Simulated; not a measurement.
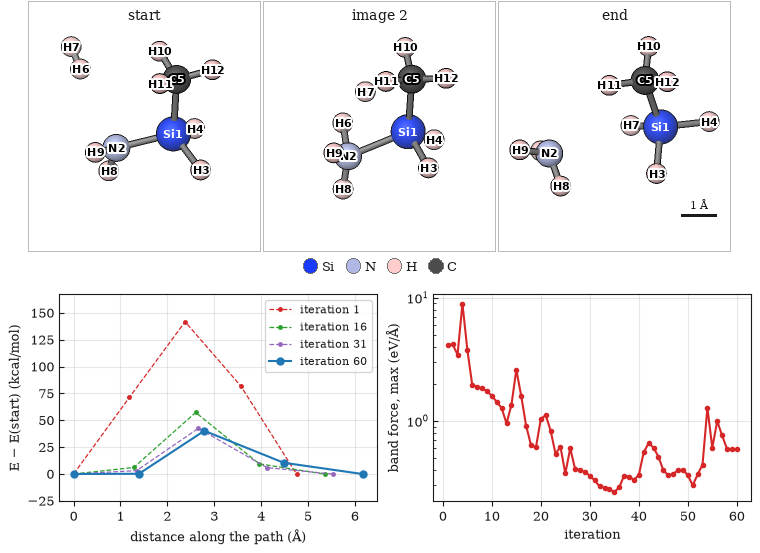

A nudged-elastic-band calculation for CH9NSi, made up of CH7NSi and H2. Images are numbered from 0 (start) to 4 (end). The plot follows the band through its iterations. The picture is a ball-and-stick view, seen at a tilt.

These are results of an electronic-structure code, RKS PBE-D4/def2-SVPD, not measurements. Run with 3 movable images; climbing image.

Judge this run.

The result isn't final. The band hadn't converged when the run stopped after 60 iterations. The largest component of the band force went from 4.1 to 0.59 eV/Å. The barrier read from it is provisional, though the highest image hardly moved in the last two iterations. The largest force component is 0.72 eV/Å at the start and 0.49 eV/Å at the end; unless such forces sit on atoms held in place, that end is no minimum, and the barrier measured from it can be far off. The first iteration put the highest image at 141.8 kcal/mol. The barrier is about 40.2 kcal/mol in both directions, with image 2 at the top; the ends have nearly the same energy.

Limits of the set-up: the start holds two separate molecules, 2.7 Å apart at their closest, whose relative position is a soft coordinate.

Cost: the run behind this (12 atoms in its input) lasted 3 min of wall time on 4 threads of Arm Neoverse V2. Command: `dft run in.yaml --threads 4 --pin off --events-out ev --progress --plain --max-ram 9574MiB`. The host was shared, and the program was a development build.
